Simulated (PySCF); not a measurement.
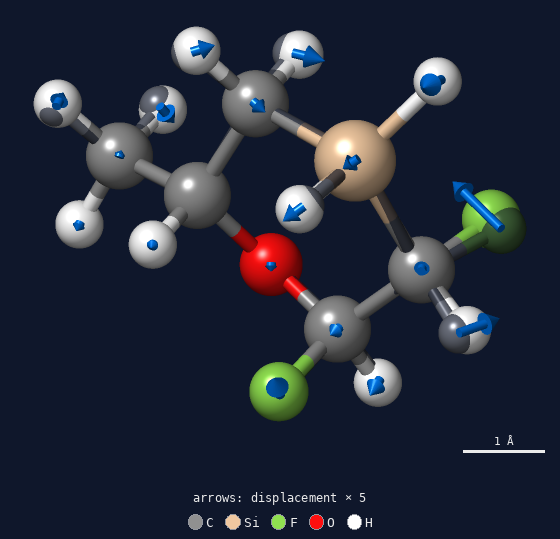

A relaxation of C$_{5}$H$_{10}$F$_{2}$OSi. The starting structure is drawn faded, the final one solid; blue arrows show the displacements, 5 times their true length. The two geometries are superimposed by the best rigid fit.

The picture is a ball-and-stick view, seen at a tilt.

The start comes from GFN2-xTB. Its atoms were then displaced at random by about 0.01 Å.

Theory: PBE0-D3(BJ)/def2-SVP geometry optimisation, gas phase in PySCF 2.14.0, density-fitted response routines. 

Question: Which element moves most?

Answer: Fluorine: up to 0.21 Å, against 0.13 Å for hydrogen.

Question: What did the optimiser do to the structure, and how much energy did it gain?

Answer: After 5 geometry steps the energy has fallen by 0.147 eV. The atom that moves furthest after the best rigid fit is an F atom (0.21 Å). By element the largest moves are F 0.21 Å, H 0.13 Å, Si 0.05 Å, C 0.04 Å, O 0.02 Å. Among the contacts that change: C–Si 1.951 → 1.882 Å, H–Si 1.458 → 1.491 Å, C–H 1.068 → 1.099 Å, C–H 1.085 → 1.105 Å. Among the angles between lasting bonds that change: H–Si–H 114.6° → 110.0°, Si–C–H 112.0° → 114.2°. The run took 3 min on 1 thread of Arm Neoverse N1, on a shared host.
